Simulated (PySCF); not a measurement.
## Excited-state calculation of C6H3F3

The run: excited-state calculation of C6H3F3 (1,2,3-trifluorobenzene). Method and program: TDDFT CAM-B3LYP/def2-SVPD, vertical, gas phase, core orbitals frozen in the response (PySCF 2.14.0).

The geometry comes from this level: PBE0-D3(BJ)/def2-SVP.

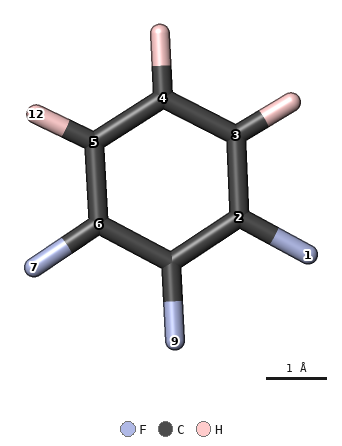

*The structure as given in the input (stick view, seen on its broad side; atoms are numbered from 1 in the order of the input).*

Input:
```
{"job": {"kind": "uv", "xc": "CAM-B3LYP", "basis": "def2-SVPD", "nstates": 6, "ntriplets": 0}, "charge": 0, "multiplicity": 1}
F     -2.152253     1.600269     0.164341
C     -1.110936     0.784529     0.079465
C     -1.294413    -0.585202    -0.058942
C     -0.178916    -1.415823    -0.146335
C      1.108709    -0.885783    -0.097060
C      1.272442     0.486426     0.041119
F      2.484944     1.019425     0.089121
C      0.169332     1.334825     0.131889
F      0.333414     2.640141     0.264590
H     -2.312438    -0.975628    -0.096266
H     -0.315440    -2.493169    -0.255278
H      1.997780    -1.514508    -0.163946
```

The first line tells a small driver script what to run in PySCF; the rest is the geometry in Å.

Machine: 1 CPU thread, shared host.

Command:
```bash
OMP_NUM_THREADS=1 python <driver script> task.json out
```

The program's output:
```
coarse grid: 11640 points
cycle   1  E = -529.2031532347  dE =  1.879e+00  |g| = 7.369e-01  |ddm| = 8.530e+00
cycle   2  E = -529.1516029470  dE =  5.155e-02  |g| = 9.514e-01  |ddm| = 2.204e+00
cycle   3  E = -529.3077518629  dE = -1.561e-01  |g| = 6.667e-02  |ddm| = 1.431e+00
cycle   4  E = -529.3085359313  dE = -7.841e-04  |g| = 2.295e-02  |ddm| = 1.700e-01
cycle   5  E = -529.3086325556  dE = -9.662e-05  |g| = 9.919e-03  |ddm| = 8.081e-02
cycle   6  E = -529.3086548976  dE = -2.234e-05  |g| = 1.596e-03  |ddm| = 2.885e-02
cycle   7  E = -529.3086554783  dE = -5.806e-07  |g| = 7.449e-04  |ddm| = 4.107e-03
final grid: 118176 points
cycle   8  E = -529.3905320509  dE = -3.266e-05  |g| = 4.119e-03  |ddm| = 1.425e-01
cycle   9  E = -529.3905303851  dE =  1.666e-06  |g| = 5.378e-03  |ddm| = 1.631e-02
cycle  10  E = -529.3905351751  dE = -4.790e-06  |g| = 2.710e-04  |ddm| = 7.333e-03
cycle  11  E = -529.3905351878  dE = -1.267e-08  |g| = 1.168e-04  |ddm| = 9.589e-04
cycle  12  E = -529.3905351910  dE = -3.179e-09  |g| = 2.556e-05  |ddm| = 3.712e-04
cycle  13  E = -529.3905351911  dE = -1.311e-10  |g| = 1.028e-05  |ddm| = 7.459e-05
```

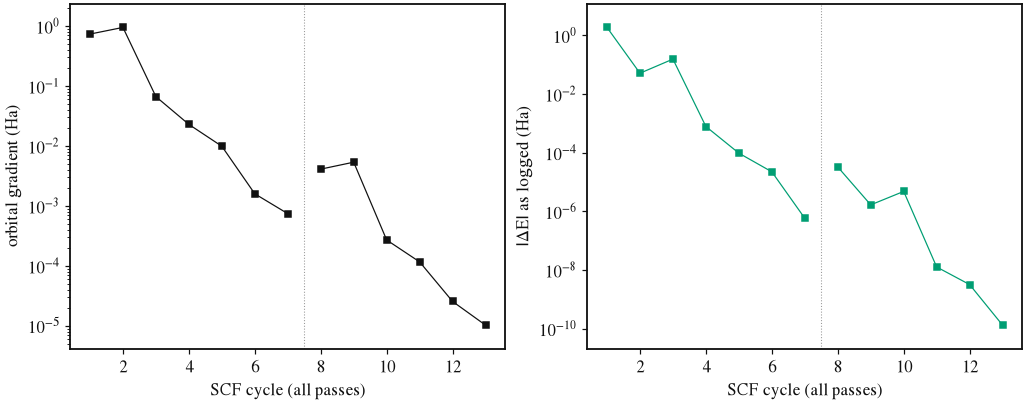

*Convergence of the self-consistent field: orbital gradient and size of the energy change against the SCF cycle. The dotted line marks the change from a coarse to the final integration grid.*

The first 7 cycles use a coarse grid, the final grid takes over at cycle 8, and the field converges after 13 cycles in all.

```
converged SCF energy = -529.3905351911

Static polarisability (au): isotropic 68.377, principal 41.556 81.614 81.962

Singlet excitations
state   eV       nm        f      main configurations
  1   5.4543    227.3   0.00004   H->L+1 0.50, H-1->L 0.49
  2   6.1958    200.1   0.00016   H->L 0.51, H-1->L+1 0.48
  3   6.6598    186.2   0.00604   H->L+2 0.93
  4   6.8394    181.3   0.00001   H-1->L+2 0.94
  5   7.0917    174.8   0.57371   H-1->L+1 0.49, H->L 0.47
  6   7.1339    173.8   0.60548   H-1->L 0.48, H->L+1 0.48
```

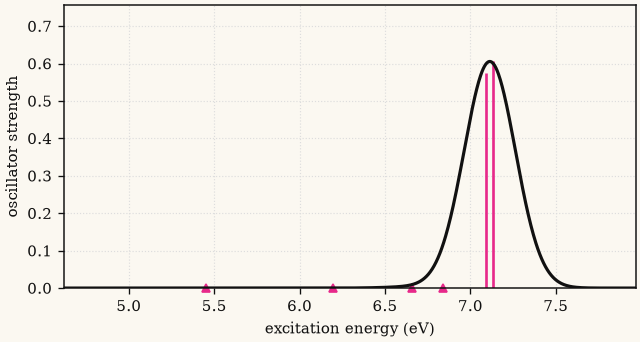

*Computed excitations as sticks (degenerate states added up, dark ones marked on the axis), with a Gaussian envelope of 0.35 eV full width at half maximum, scaled to the tallest.*

Of the 6 states the lowest lies at 5.45 eV (f = 0.000); the strongest line is at 7.13 eV, or 174 nm (f = 0.605).

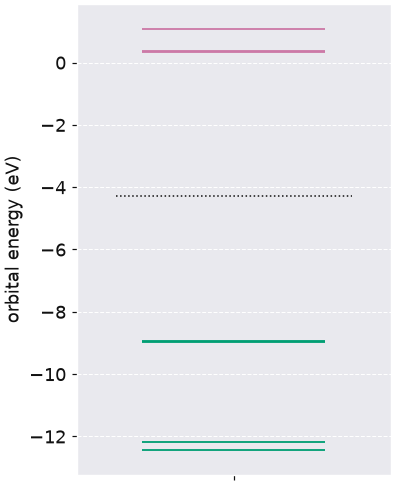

*Orbital energies near the frontier; the dotted line parts filled from empty levels, and levels within 0.02 eV of each other stand side by side.*

Highest filled −8.93 eV, lowest empty 0.33 eV, 9.26 eV apart.

Summary:

```csv
quantity,value
outcome,converged
total energy,−529.390535 hartree
HOMO,−8.93 eV
LUMO,0.33 eV
dipole moment,3.01 D
mean polarisability,68.38 a.u.
lowest excitation,5.45 eV
wall time,37 s
peak memory,1 GiB
```

Hardware: one thread of Arm Neoverse V2. The machine was shared with other jobs.
